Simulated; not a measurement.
# Simulated STM of Rh(100)-p(2x2)-Na surface alloy, part 2 of 3

Wanted: filled- and empty-state images of Rh(100)-p(2x2)-Na surface alloy.

Plane-wave DFT, PBE-D3(BJ), built-in PAW (the session's first sound run).

So far, work function, upper face (eV): step 2 (relaxation) 3.65.

## 3. Images and spectra

This step: plane-wave DFT, PBE-D3(BJ), built-in PAW; Tersoff-Hamann images.

In the Tersoff-Hamann model the current follows the density of the states between the Fermi level and the bias, at the tip's place. That density is a faint tail, so the mesh is dense, empty bands are added and converged tightly, and narrow windows give the spectrum.

The input, input.yaml:

```yaml
crystal:
  lattice:
    - [5.374011537, 0.0, 0.0]
    - [0.0, 5.374011537, 0.0]
    - [0.0, 0.0, 23.384]
  atoms:
    - { symbol: Rh, position: [0.25, 0.25, 0.3634964078] }
    - { symbol: Rh, position: [0.25, 0.75, 0.3634964078] }
    - { symbol: Rh, position: [0.75, 0.25, 0.3634964078] }
    - { symbol: Rh, position: [0.75, 0.75, 0.3634964078] }
    - { symbol: Rh, position: [0.0, 0.0, 0.444748546] }
    - { symbol: Rh, position: [0.0, 0.5, 0.444748546] }
    - { symbol: Rh, position: [0.5, 0.0, 0.444748546] }
    - { symbol: Rh, position: [0.5, 0.5, 0.444748546] }
    - { symbol: Rh, position: [0.2526108972, 0.2526108972, 0.5262221238] }
    - { symbol: Rh, position: [0.2526108972, 0.7473891028, 0.5262221238] }
    - { symbol: Rh, position: [0.7473891028, 0.2526108972, 0.5262221238] }
    - { symbol: Rh, position: [0.7473891028, 0.7473891028, 0.5262221238] }
    - { symbol: Rh, position: [0.0, 0.0, 0.6034735426] }
    - { symbol: Rh, position: [0.0, 0.5, 0.6022538857] }
    - { symbol: Rh, position: [0.5, 0.0, 0.6022538857] }
    - { symbol: Na, position: [0.5, 0.5, 0.6500003117] }
kpoints:
  mp_grid: { grid: [12, 12, 1] }
hamiltonian:
  xc: pbe
  dispersion: d3bj
scf:
  occupations: { method: fermi_dirac, width: 0.05 }
  convergence: { dr2_threshold: 1.0e-09 }
  n_extra_bands: 31
efield:
  axis: 3
  dipole_correction: true
  ramp_position: 0.97
  ramp_width: 0.06
output:
  band_densities:
    - { e_range: [-0.3, 0] }
    - { e_range: [-1.0, 0] }
    - { e_range: [-2.0, 0] }
    - { e_range: [0, 0.3] }
    - { e_range: [0, 1.0] }
    - { e_range: [0, 2.0] }
    - { e_range: [-2.0, -1.8] }
    - { e_range: [-1.8, -1.6] }
    - { e_range: [-1.6, -1.4] }
    - { e_range: [-1.4, -1.2] }
    - { e_range: [-1.2, -1.0] }
    - { e_range: [-1.0, -0.8] }
    - { e_range: [-0.8, -0.6] }
    - { e_range: [-0.6, -0.4] }
    - { e_range: [-0.4, -0.2] }
    - { e_range: [-0.2, 0.0] }
    - { e_range: [0.0, 0.2] }
    - { e_range: [0.2, 0.4] }
    - { e_range: [0.4, 0.6] }
    - { e_range: [0.6, 0.8] }
    - { e_range: [0.8, 1.0] }
    - { e_range: [1.0, 1.2] }
    - { e_range: [1.2, 1.4] }
    - { e_range: [1.4, 1.6] }
    - { e_range: [1.6, 1.8] }
    - { e_range: [1.8, 2.0] }
  band_residual_tolerance: 0.0001
  dos: { projected: true, e_range: [-5, 4] }
  write_potential: true
  write_density: true
  volumetric_format: npy
```

Run with:

```
dft run input.yaml --threads 4 --pin off --max-ram 6144MiB --backend cpu --events-out ev --progress --plain --runs-dir out
```

Numbers of over 12 decimals in the logs are rounded to 6 here.

Log:

```text
[...]
Crystal: 16 atoms, lattice volume = 675.330 Å³
Basis set: ecut = 420 eV, 13135 PW (Γ)
Bands: 163, of which v1, the nominal top of the filled ones, is band 132 counted from 1 (131 counted from 0)
Symmetry: 8 space group operations
[...]
k-points: 28 of 144
[...]
SCF iter   1: F=—  HF=-97528.834465 eV  |F-HF|=—  |Δ(HF+E_count)|=         —  Δρ=7.65e-3  dr2=2.37e0  ethr=1.77e-3  p=0.206 e·Å  D=5.51e-2 V/Å  ΔV_dip=-1.29 eV  dr2_dipole=4.83e-1  V_vac-E_F(+/−)=3.47/4.76 eV  ⟨swp⟩=7.6  Hψ=19251  notcnv=0  defer=238
[...]
SCF iter  11: F=-97528.797530 eV  HF=-97528.797530 eV  |F-HF|=1.75e-9  |Δ(HF+E_count)|=   5.49e-9  Δρ=2.56e-7  dr2=7.66e-10  ethr=1.00e-12  p=0.222 e·Å  D=5.95e-2 V/Å  ΔV_dip=-1.39 eV  dr2_dipole=9.07e-11  V_vac-E_F(+/−)=3.68/5.07 eV  ⟨swp⟩=22.2  Hψ=19525  notcnv=0
SCF 1 converged in 11 iterations: F = -97528.797530 eV  dr2 = 7.66e-10
[...]
WARN: The output density's exchange-correlation potential varies sharply where the density is thin. Do not read a vacuum level from v_tot or v_xc, or from such a field of the output density. On a cell that repeats whose density bears no net charge and no dipole along the vacuum's axis use v_es (v_loc + v_h of the components); under efield.dipole_correction with no amplitude use v_es + v_field, which holds any externa [...]
SCF converged after 11 iterations
Free energy (F): -97528.797530 eV
[...]
Internal energy: -97528.575184 eV  (E = F + TS)
E sigma→0 (E₀):  -97528.686357 eV
Entropy (-TS):   -0.222346 eV (-13.897 meV/atom)
Fermi energy:    4.027751 eV
Dipole field:    D = 0.059487 V/Å  (p = 0.222013 e·Å, saw-weighted, corrected)
Work function:   Φ+ = 3.6754 eV   Φ− = 5.0665 eV
[...]
--- Band table (eV; the first three rows and the last of 28) ---
  k-point 0: bands = [... 128 lower, 4.1649, 4.1840, 4.2176, 4.4285, 4.4285, 4.4489, 4.5464, 4.6313, ... 27 higher]
  k-point 1: bands = [... 128 lower, 4.1289, 4.1556, 4.2188, 4.4050, 4.4276, 4.4394, 4.5003, 4.5907, ... 27 higher]
  k-point 2: bands = [... 128 lower, 4.1255, 4.1304, 4.2264, 4.2819, 4.3199, 4.3648, 4.4500, 4.4910, ... 27 higher]
  k-point 27: bands = [... 128 lower, 3.1668, 3.2170, 3.2170, 3.5670, 3.5670, 3.6878, 3.7460, 3.8213, ... 27 higher]
--- Band densities, each state counted as filled ---
  window                                       electrons  max residual (eV)  cut levels
  e_range: [-0.3, 0]                            8.097222             4.0e-6           0
  e_range: [-1, 0]                             27.791667             4.0e-6           0
  e_range: [-2, 0]                             52.458333             4.0e-6           0
  e_range: [0, 0.3]                             7.375000             2.9e-5           0
  e_range: [0, 1]                              22.847222             5.0e-5           0
  e_range: [0, 2]                              27.513889             5.0e-5           0
  e_range: [-2, -1.8]                           4.305556             2.1e-6           0
  e_range: [-1.8, -1.6]                         4.888889             2.2e-6           0
  e_range: [-1.6, -1.4]                         4.930556             2.1e-6           0
  e_range: [-1.4, -1.2]                         5.736111             2.2e-6           0
  e_range: [-1.2, -1]                           4.805556             2.2e-6           0
  e_range: [-1, -0.8]                           5.291667             2.2e-6           0
  e_range: [-0.8, -0.6]                         5.888889             2.2e-6           0
  e_range: [-0.6, -0.4]                         5.486111             2.2e-6           0
  e_range: [-0.4, -0.2]                         5.611111             2.3e-6           0
  e_range: [-0.2, 0]                            5.513889             4.0e-6           0
  e_range: [0, 0.2]                             5.375000             2.4e-5           0
  e_range: [0.2, 0.4]                           3.916667             3.0e-5           0
  e_range: [0.4, 0.6]                           6.888889             5.0e-5           0
  e_range: [0.6, 0.8]                           4.750000             3.5e-5           0
  e_range: [0.8, 1]                             1.916667             3.4e-5           0
  e_range: [1, 1.2]                             1.055556             3.3e-5           0
  e_range: [1.2, 1.4]                           1.069444             3.5e-5           0
  e_range: [1.4, 1.6]                           0.958333             3.2e-5           0
  e_range: [1.6, 1.8]                           1.000000             3.3e-5           0
  e_range: [1.8, 2]                             0.583333             2.2e-5           0
```

The job ended after 2 min (4 threads of AMD EPYC 7B13 (Zen 3), shared host; peak memory 4.4 GiB; 7.7 min of CPU time).

The column dr2 measures how far the density is from self-consistency, as an energy; F and HF (Harris–Foulkes) agree once it is small.

Numbers from this step:

| Quantity | Value |
| --- | --- |
| energy at zero smearing | -97528.6864 eV |
| work function, upper face | 3.675 eV |
| work function, lower face | 5.066 eV |
| dipole along the normal | 0.2220 e·Å |
| decay constant at -0.3 V | 1.029 Å⁻¹ |
| decay constant at -1 V | 1.071 Å⁻¹ |
| decay constant at -2 V | 1.086 Å⁻¹ |
| decay constant at +0.3 V | 1.003 Å⁻¹ |
| decay constant at +1 V | 0.9587 Å⁻¹ |
| decay constant at +2 V | 0.7988 Å⁻¹ |
| step between the vacuum levels | -1.391 eV |

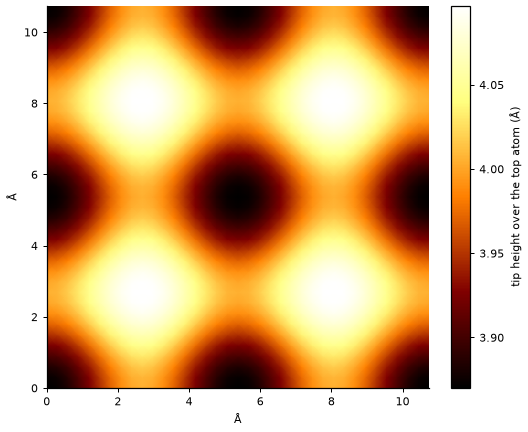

Tip height over the top atom over a1 and a2. Constant current at the density 4.099e-06 e/Å^3, sample bias +0.3 V. The cell is repeated, with its origin at the lower left corner.

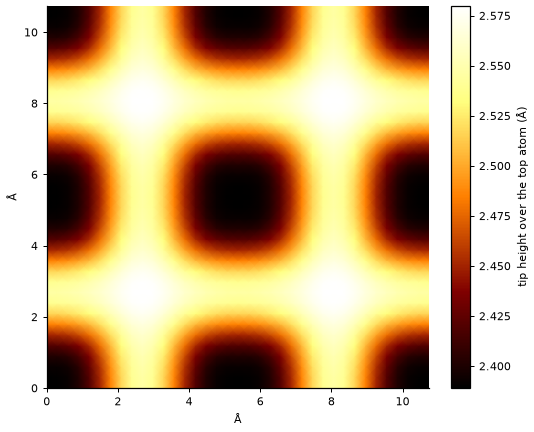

Tip height over the top atom over a1 and a2. Constant current at the density 3.340e-04 e/Å^3, sample bias +1 V. The cell is repeated, with its origin at the lower left corner.

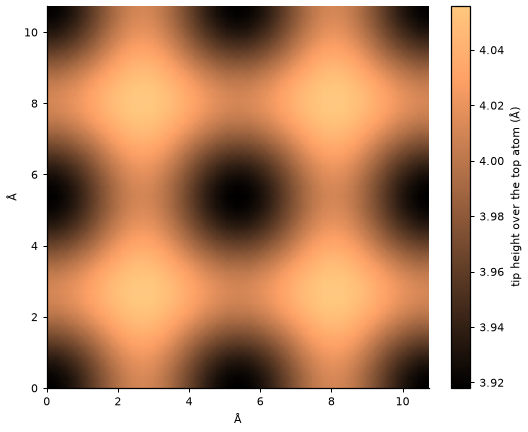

Tip height over the top atom over a1 and a2. Constant current at the density 2.025e-05 e/Å^3, sample bias +1 V. The cell is repeated, with its origin at the lower left corner.

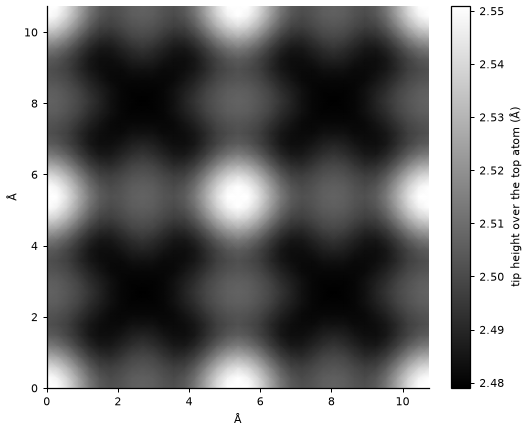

Tip height over the top atom over a1 and a2. Constant current at the density 1.101e-04 e/Å^3, sample bias -0.3 V. The cell is repeated, with its origin at the lower left corner.

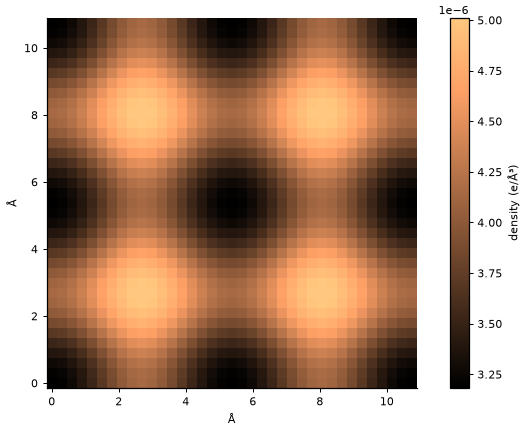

Density over a1 and a2. Constant height 4 Å over the top atom, sample bias +0.3 V. The cell is repeated, with its origin at the lower left corner.

Local density of states 4 A over the top atom against energy, zero at the Fermi level; values in e/(Å³ eV):

```csv
energy (eV),mean over the cell,over Na (atom 16),over Rh (atom 13)
-1.90,2.7e-6,3.3e-6,2.2e-6
-1.70,1.5e-6,1.8e-6,1.5e-6
-1.50,1.7e-6,2.4e-6,1.2e-6
-1.30,2.1e-6,2.4e-6,1.5e-6
-1.10,5.6e-6,6.2e-6,5.3e-6
-0.90,1.4e-5,1.7e-5,1.1e-5
-0.70,1.9e-5,2.0e-5,1.5e-5
-0.50,1.5e-5,1.2e-5,1.7e-5
-0.30,2.0e-5,1.8e-5,2.2e-5
-0.10,2.1e-5,2.2e-5,2.1e-5
0.10,1.4e-5,1.8e-5,1.1e-5
0.30,1.7e-5,1.8e-5,1.5e-5
0.50,3.0e-5,2.9e-5,2.6e-5
0.70,1.5e-5,1.9e-5,1.2e-5
0.90,2.6e-5,3.0e-5,2.3e-5
1.10,8.7e-5,1.1e-4,6.8e-5
1.30,8.1e-5,9.9e-5,6.5e-5
1.50,8.1e-5,9.4e-5,6.8e-5
1.70,1.4e-4,1.7e-4,1.1e-4
1.90,1.2e-4,1.3e-4,9.6e-5
```

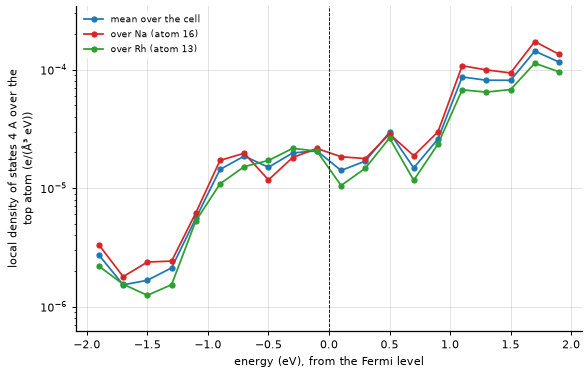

Local density of states 4 A over the top atom, plotted against energy.

States from -0.3 to 0 eV. Planar mean of the window's density against height over the top atom:

```csv
height over the top atom (Å),planar mean of the window's density (e/Å³)
1.50,7.5e-4
1.75,4.7e-4
2.00,2.9e-4
2.25,1.8e-4
2.50,1.1e-4
2.75,6.7e-5
3.00,4.1e-5
3.25,2.5e-5
3.50,1.5e-5
3.75,9.0e-6
4.00,5.4e-6
4.25,3.2e-6
4.50,1.9e-6
4.75,1.1e-6
5.00,6.7e-7
5.25,4.0e-7
5.50,2.3e-7
5.75,1.4e-7
6.00,8.2e-8
6.25,4.8e-8
6.50,2.9e-8
6.75,1.7e-8
```

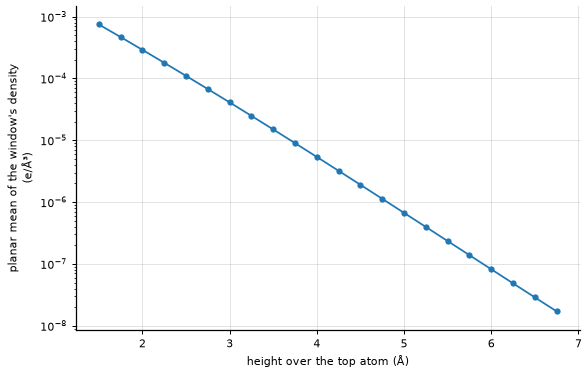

Planar mean of the window's density against height over the top atom.

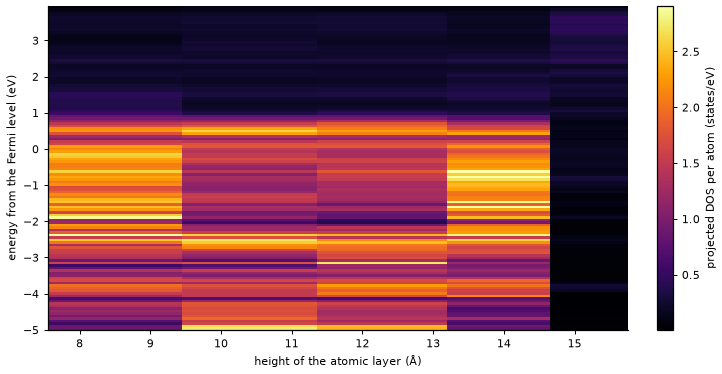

Projected DOS per atom over height of the atomic layer and energy from the Fermi level. Layers: Rh4 Rh4 Rh4 Rh3 Na from below.

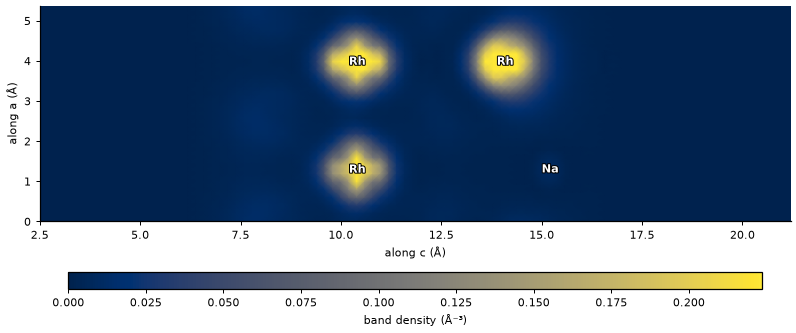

Band density in the ca plane at fractional y = 0.500, with atoms of Rh and Na within 0.2 Å of it. The map starts off the cell's origin, so that atoms lie inside it. The far vacuum is left out of the map.

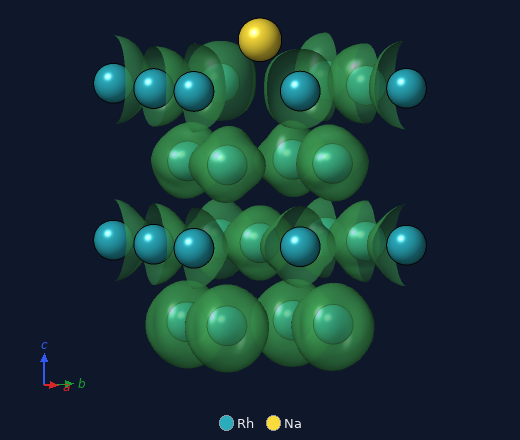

Surface of band density = 0.044 Å⁻³, which holds about 70 % of the integral of its size.

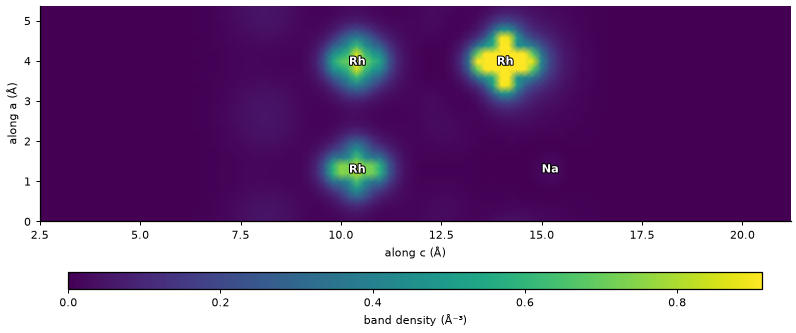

Band density in the ca plane at fractional y = 0.500, with atoms of Rh and Na within 0.2 Å of it. The map starts off the cell's origin, so that atoms lie inside it. The far vacuum is left out of the map.

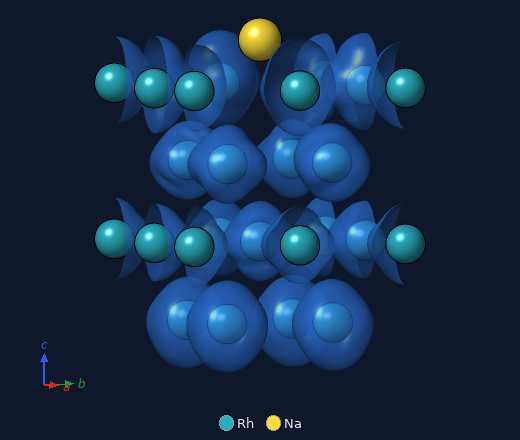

Surface of band density = 0.14 Å⁻³, which holds about 70 % of the integral of its size.

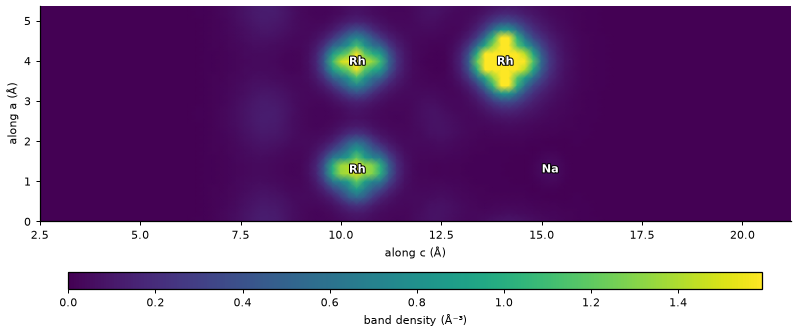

Band density in the ca plane at fractional y = 0.500, with atoms of Rh and Na within 0.2 Å of it. The map starts off the cell's origin, so that atoms lie inside it. The far vacuum is left out of the map.

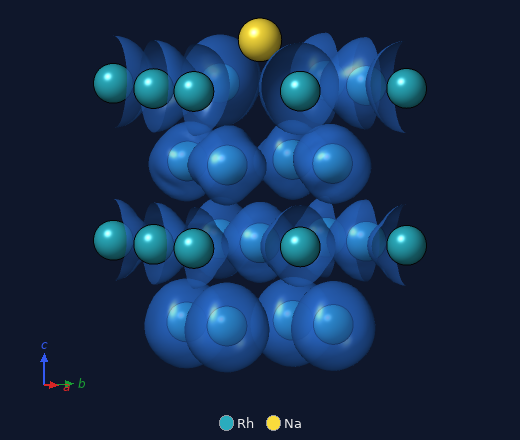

Surface of band density = 0.24 Å⁻³, which holds about 70 % of the integral of its size.

By hand: a state at energy E under a flat barrier decays with κ = 0.512 √(barrier in eV) Å⁻¹. For the window at +0.3 V the mean barrier is 3.68 − (+0.15) = 3.53 eV, so κ = 0.96 Å⁻¹ for states at the zone centre; the fit gives 1.00 Å⁻¹. It is larger, as for states with momentum along the surface, which decay faster.

Over the biases and setpoints the corrugation runs from 0.017 to 0.38 Å.

## 4. The same run with other settings

A run with a changed input: it repeats the earlier run that gave the images with kpoints.mp_grid.grid from [12, 12, 1] to [3, 3, 1]; its output block differs too.

input.yaml, the sections that differ from step 3:

```yaml
kpoints:
  mp_grid: { grid: [3, 3, 1] }
output:
  band_densities: [{ e_range: [-1.0, 0] }, { e_range: [0, 1.0] }]
  write_potential: true
  write_density: true
  volumetric_format: npy
# crystal, hamiltonian, scf, efield: as in step 3
```

Log:

```text
[...]
Crystal: 16 atoms, lattice volume = 675.330 Å³
Basis set: ecut = 420 eV, 13135 PW (Γ)
Bands: 163, of which v1, the nominal top of the filled ones, is band 132 counted from 1 (131 counted from 0)
Symmetry: 8 space group operations
[...]
k-points: 3 of 9
[...]
SCF iter   1: F=—  HF=-97528.403502 eV  |F-HF|=—  |Δ(HF+E_count)|=         —  Δρ=7.63e-3  dr2=1.37e0  ethr=1.77e-3  p=0.206 e·Å  D=5.51e-2 V/Å  ΔV_dip=-1.29 eV  dr2_dipole=2.54e-1  V_vac-E_F(+/−)=3.48/4.77 eV  ⟨swp⟩=8.0  Hψ=2014  notcnv=0  defer=19
[...]
SCF iter  12: F=-97528.365291 eV  HF=-97528.365291 eV  |F-HF|=2.33e-10  |Δ(HF+E_count)|=   4.98e-9  Δρ=1.42e-7  dr2=2.61e-10  ethr=1.00e-12  p=0.228 e·Å  D=6.11e-2 V/Å  ΔV_dip=-1.43 eV  dr2_dipole=2.37e-11  V_vac-E_F(+/−)=3.56/4.99 eV  ⟨swp⟩=17.7  Hψ=1660  notcnv=0
SCF 1 converged in 12 iterations: F = -97528.365291 eV  dr2 = 2.61e-10
[...]
SCF converged after 12 iterations
Free energy (F): -97528.365291 eV
[...]
Internal energy: -97528.105282 eV  (E = F + TS)
E sigma→0 (E₀):  -97528.235287 eV
Entropy (-TS):   -0.260009 eV (-16.251 meV/atom)
Fermi energy:    4.083620 eV
Dipole field:    D = 0.061131 V/Å  (p = 0.228149 e·Å, saw-weighted, corrected)
Work function:   Φ+ = 3.5629 eV   Φ− = 4.9924 eV
[...]
--- Band table (eV) ---
  k-point 0: bands = [... 128 lower, 4.2181, 4.2488, 4.2913, 4.4945, 4.4945, 4.5221, 4.6131, 4.7143, ... 27 higher]
  k-point 1: bands = [... 128 lower, 3.8646, 3.9435, 4.0838, 4.1891, 4.1946, 4.2175, 4.2577, 4.4403, ... 27 higher]
  k-point 2: bands = [... 128 lower, 3.7014, 3.7909, 3.8150, 3.8375, 3.9628, 4.0362, 4.0701, 4.1483, ... 27 higher]
--- Band densities, each state counted as filled ---
  window                                       electrons  max residual (eV)  cut levels
  e_range: [-1, 0]                             30.444444             3.2e-6           0
  e_range: [0, 1]                              22.666667             2.0e-4           0
```

Elapsed: 13 s, on 4 threads; peak memory 1.7 GiB; 47 s of CPU time.

```csv
quantity,this run,earlier run,difference
"work function, upper face (eV)",3.563,3.675,-0.11
"work function, lower face (eV)",4.992,5.066,-0.074
dipole along the normal (e·Å),0.2281,0.2220,0.0061
decay constant at -1 V (Å⁻¹),1.106,1.071,0.035
"corrugation at -1 V, setpoint from 2.5 Å (Å)",0.1551,0.07550,0.080
decay constant at +1 V (Å⁻¹),0.8770,0.9587,-0.082
"corrugation at +1 V, setpoint from 2.5 Å (Å)",0.2179,0.1928,0.025
```

What moves beyond 0.01 in its unit (for the dipole 0.5 % and 5e-5 e·Å, for corrugations under 0.1 Å a tenth of their size): work function, upper face (-0.113 eV), corrugation at -1 V, setpoint from 2.5 Å (+0.0796 Å), decay constant at +1 V (-0.0817 Å⁻¹), work function, lower face (-0.0741 eV) and dipole along the normal (+0.00614 e·Å), among others.

The change shows in the results, which are not taken further.

(Continued in part 3 of 3.)

[Logs are printed without paths, hosts, clocks, repeated set-up lines and the standing remarks that a program may print on its own settings, such as how far it seeks lower states.]

[Hosts, paths, dates, database ids (printed as entryN), source tags and the programs' standing remarks are cut or masked in the printed files.]
